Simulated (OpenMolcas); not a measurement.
**OH− (hydroxide): levels of theory compared**

Wanted: a comparison of 6 runs (HF/6-31G, B2PLYP/6-31G, B3LYP/6-31G, UB3LYP/6-31G, MP2/6-31G, CCSD(T)/6-31G) of OH− (hydroxide). 

The results are computed with OpenMolcas 26.06.

1 further run of the same task is left out (set aside as unsound or not needed).

## 1. The structure to begin with

The species is OH− (2 atoms), meant as a singlet with charge -1. As SMILES, `[OH-]`. The O1–H2 distance was set to 1.686 Å, away from the relaxed value.

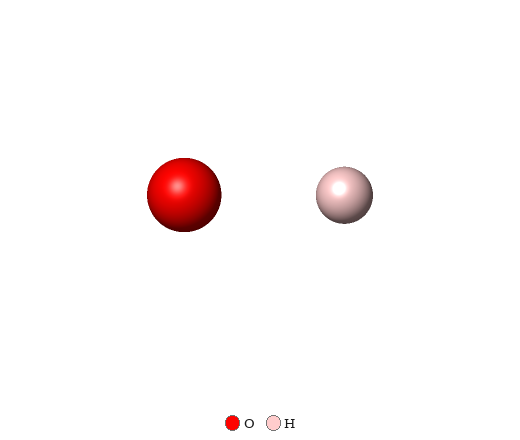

Viewed from a chosen angle; oxygen red, hydrogen pink.

## 2. A single-point energy at HF/6-31G (run 1)

Contents of test.input:

```
>>> EXPORT MOLCAS_PRINT=2

&GATEWAY
 BasLib
 $CurrDir
 BasisSet
 O.6-31G....
 O1 1.029491 -0.329497 0.531245 angstrom
 End of Basis
 BasisSet
 H.6-31G....
 H2 -0.411800 0.131800 -0.212500 angstrom
 End of Basis

&SEWARD

&SCF
 Charge
 -1
 Thresholds
 1e-10 1e-07 1e-07 1e-05
 PrOrbitals
 1 1
```

The basis set 6-31G is read from a file made from the Basis Set Exchange's data (not shown).

Started as:

```
$ export MOLCAS_MEM=1860
$ pymolcas test.input > test.log
```

The program printed:

```text
--- Start Module: gateway ---
[...]
--- Stop Module: gateway /rc=_RC_ALL_IS_WELL_ ---
--- Start Module: seward ---
[...]
      Basis functions           11
--- Stop Module: seward /rc=_RC_ALL_IS_WELL_ ---
--- Start Module: scf ---
[...]
       Convergence after  15 Iterations
[...]
::    Total SCF energy                                -75.2137957480
[...]
      Total spin, S                                     0.0000000000
[...]
      Total electronic charge=   10.000000
      Total            charge=   -1.000000
[...]
      Dipole Moment (debye):
      Origin of the operator (angstrom)=    0.9441   -0.3022    0.4872
                   X=  1.8942E+00               Y= -6.0624E-01               Z=  9.7744E-01           Total=  2.2160E+00
      Center of Charge (angstrom)
[...]
--- Stop Module: scf /rc=_RC_ALL_IS_WELL_ ---
[...]
```

It took 1.6 s on 1 thread of Intel Xeon Platinum 8488C (Sapphire Rapids), shared host; peak memory 0.37 GiB.

## 3. The energy at B2PLYP/6-31G (run 2)

Contents of test.input:

```
* HO Kohn-Sham DFT
&GATEWAY
BasLib=$CurrDir
BasisSet
O.6-31G....
O1 1.029491 -0.329497 0.531245 angstrom
End of Basis
BasisSet
H.6-31G....
H2 -0.411800 0.131800 -0.212500 angstrom
End of Basis
&SEWARD
GridInput
Grid=UltraFine
End of Grid
&SCF
Charge=-1
KSDFT=B2PLYP_SCF
Thresholds=1e-10 1e-07 1e-07 1e-05
PrOrbitals=1 1
&MBPT2
Frozen=1
```

The basis set 6-31G is read from a file made from the Basis Set Exchange's data (not shown).

Started as:

```
$ export MOLCAS_MEM=1860
$ pymolcas test.input > test.log
```

The program printed:

```text
--- Start Module: gateway ---
[...]
--- Stop Module: gateway /rc=_RC_ALL_IS_WELL_ ---
[...]
      Basis functions           11
[...]
--- Start Module: scf ---
[...]
       Convergence after  13 Iterations
[...]
::    Total KS-DFT energy                             -75.4829474661
[...]
      Total spin, S                                     0.0000000000
[...]
      Total electronic charge=   10.000000
      Total            charge=   -1.000000
[...]
      Dipole Moment (debye):
      Origin of the operator (angstrom)=    0.9441   -0.3022    0.4872
                   X=  1.4209E+00               Y= -4.5477E-01               Z=  7.3323E-01           Total=  1.6624E+00
      Center of Charge (angstrom)
[...]
--- Stop Module: scf /rc=_RC_ALL_IS_WELL_ ---
[...]
--- Start Module: mbpt2 ---
[...]
 ###    WARNING: MP2 implementation intended for RHF references only         ###
 ###############################################################################
MBPT2 WARNING: Reference function according to RunFile:KS-DFT
I'll assume you know what you're doing and continue
WARNING!
Default frozen orbitals as non valence orbitals is overwritten by user input.
Default values:   1
[...]
       Reference weight ( Cref**2 )         =        0.89481
::    Total MBPT2 energy                              -75.6625813542
[...]
      Total MBPT2 calculations                           0.04      0.04
--- Stop Module: mbpt2 /rc=_RC_ALL_IS_WELL_ ---
[...]
```

Run time: 2.7 s. Hardware: 1 thread of Intel Xeon Platinum 8488C (Sapphire Rapids), shared host; peak memory 0.37 GiB.

Runs 3 to 5 aren't shown in full; the table further down has their settings and results.

## 4. The energy at CCSD(T)/6-31G (run 6)

Contents of test.inp:

```
&GATEWAY
BASLIB
$CurrDir
BASISSET
O.6-31G....
O1 1.029491 -0.329497 0.531245 angstrom
End of Basis
BASISSET
H.6-31G....
H2 -0.411800 0.131800 -0.212500 angstrom
End of Basis
&SEWARD
&SCF
CHARGE
-1
THRESHOLDS
1e-10 1e-07 1e-07 1e-05
PRORBITALS
1 1
&RASSCF
FILEORB
$Project.ScfOrb
SPIN
1
NACTEL
0 0 0
INACTIVE
5
RAS2
0
OUTORBITALS
Canonical
ORBLISTING
Nothing
&MOTRA
JOBIPH
FROZEN
1
&CCSDT
CCT
TRIPLES
2
ITERATIONS
80
ACCURACY
1e-08
EXTRAPOLATION
5 4
```

The basis set 6-31G is read from a file made from the Basis Set Exchange's data (not shown).

Started as:

```
$ export MOLCAS_MEM=1860
$ pymolcas test.inp > test.log
```

The program printed:

```text
--- Start Module: gateway ---
[...]
--- Stop Module: gateway /rc=_RC_ALL_IS_WELL_ ---
[...]
      Basis functions           11
[...]
       Convergence after  15 Iterations
[...]
::    Total SCF energy                                -75.2137957480
[...]
      Total spin, S                                     0.0000000000
[...]
      Number of active orbitals                  0
[...]
      Spin quantum number                      0.0
[...]
      Active orbitals                            0
[...]
      Number of CSFs                             1
[...]
      Number of root(s) required                 1
[...]
      Convergence after  4 iterations
[...]
      Natural orbitals and occupation numbers for root  1
      ************************************************************************************************************************
      *                                                    Final results                                                     *
      ************************************************************************************************************************
[...]
::    RASSCF root number  1 Total energy:    -75.21379575
[...]
      Total electronic charge=   10.000000
      Total            charge=   -1.000000
[...]
      Dipole Moment (debye):
      Origin of the operator (angstrom)=    0.9441   -0.3022    0.4872
                   X=  1.8942E+00               Y= -6.0624E-01               Z=  9.7744E-01           Total=  2.2160E+00
      Center of Charge (angstrom)
[...]
--- Start Module: motra ---
[...]
      *** WARNING: Default frozen orbitals is overwritten by user input.
      *** Default values:   1
[...]
--- Stop Module: motra /rc=_RC_ALL_IS_WELL_ ---
--- Start Module: ccsdt ---
[...]
      Convergence after                    15  Iterations
      Total energy (diff) :     -75.36630761      -0.00000000
[...]
 METHOD                       : CCSD+T(CCSD)+<T3(1)WT1> = CCSD(T)
[...]
       CCSD     =       -75.3663076083596
[...]
--- Stop Module: ccsdt /rc=_RC_ALL_IS_WELL_ ---
[...]
```

Run time: 2.5 s. Hardware: 1 thread of Intel Xeon Platinum 8488C (Sapphire Rapids), shared host; peak memory 0.37 GiB.

## 5. All runs side by side

| run | level | frozen core orbitals | integration grid | energy (Eh) | HOMO energy (eV) | LUMO energy (eV) | HOMO–LUMO gap (eV) | wall time |
| --- | --- | --- | --- | --- | --- | --- | --- | --- |
| 1 | HF/6-31G | – | – | -75.213796 | -2.21 | 11.34 | 13.55 | 1.6 s |
| 2 | B2PLYP/6-31G | 1 | UltraFine | -75.531449 | 0.10 | 8.54 | 8.44 | 2.7 s |
| 3 | B3LYP/6-31G | – | UltraFine | -75.623859 | 2.82 | 6.65 | 3.83 | 3 s |
| 4 | UB3LYP/6-31G | – | UltraFine | -75.623859 | 2.82 | 6.65 | 3.83 | 5.7 s |
| 5 | MP2/6-31G | 1 | – | -75.344392 | -2.21 | 11.34 | 13.55 | 1.7 s |
| 6 | CCSD(T)/6-31G | 1 | – | -75.372527 | -2.21 | 11.34 | 13.55 | 2.5 s |

## 6. Results

| quantity | value |
| --- | --- |
| run 6: total energy | -75.37253 Eh |
| run 6: HOMO energy (Hartree–Fock orbitals) | -2.21 eV |
| run 6: LUMO energy (Hartree–Fock orbitals) | 11.34 eV |
| run 6: HOMO–LUMO gap (to an unbound level, set by the basis) | 13.55 eV |
| run 6: correlation energy (1 core orbital frozen) | -158.7 mEh |
| run 6: (T) correction | -6.22 mEh |

**Reading.** Below the HF energy at the same shape and in the same basis (6-31G): MP2 -130.6 mEh; CCSD(T) -158.7 mEh. Over runs 1, 2, 3, 4 the HOMO–LUMO gap runs from 3.83 eV (B3LYP/6-31G) to 13.55 eV (HF/6-31G). Exact exchange widens orbital gaps. The empty levels of an anion lie above zero and hang on the basis. For B2PLYP the log adds the whole second-order term; the table takes 0.27 of it, as the functional is defined. Totals of different functionals can't be ranked against each other. In runs 2, 3, 4 the HOMO lies above zero, so the outermost electron may be held by the basis alone. All runs together took 17 s, the longest 5.7 s.
